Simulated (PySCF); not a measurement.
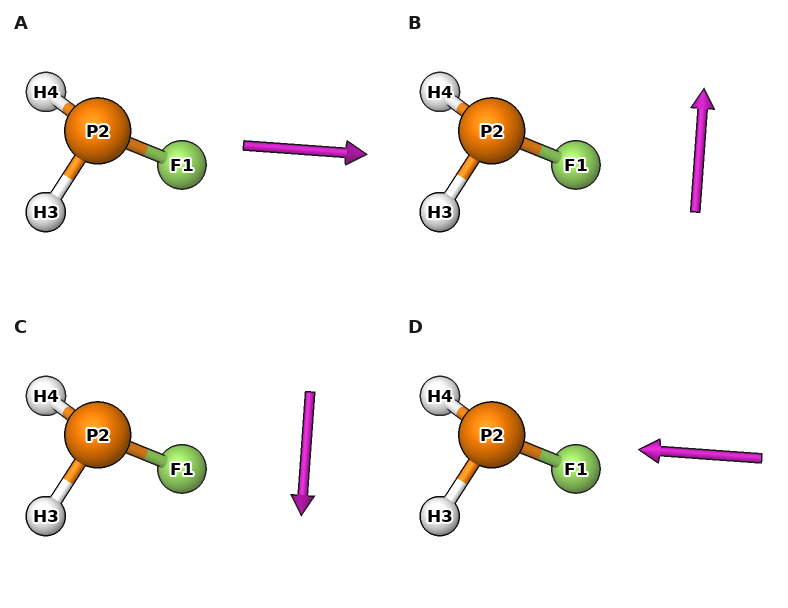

The same molecule four times, each with an arrow. Computed geometry: PBE0-D3(BJ)/def2-TZVP optimisation. No frequency run is at hand to confirm it as a minimum. Properties computed with PBE0/pcJ-2, gas phase (PySCF 2.14.0).

Question: Which arrow points along the dipole moment, from the negative to the positive end?

Answer: D. The dipole moment is 1.49 D; it points from the side of F1 to the side of H3, H4 (the outermost atoms at the two ends).

The PBE0/pcJ-2 indirect spin-spin coupling run behind this (4 atoms in its input) took 4 s of wall time on one thread of Intel Xeon Platinum 8488C, with a peak memory of 0.48 GiB. The host was shared with other jobs, which can slow a run.
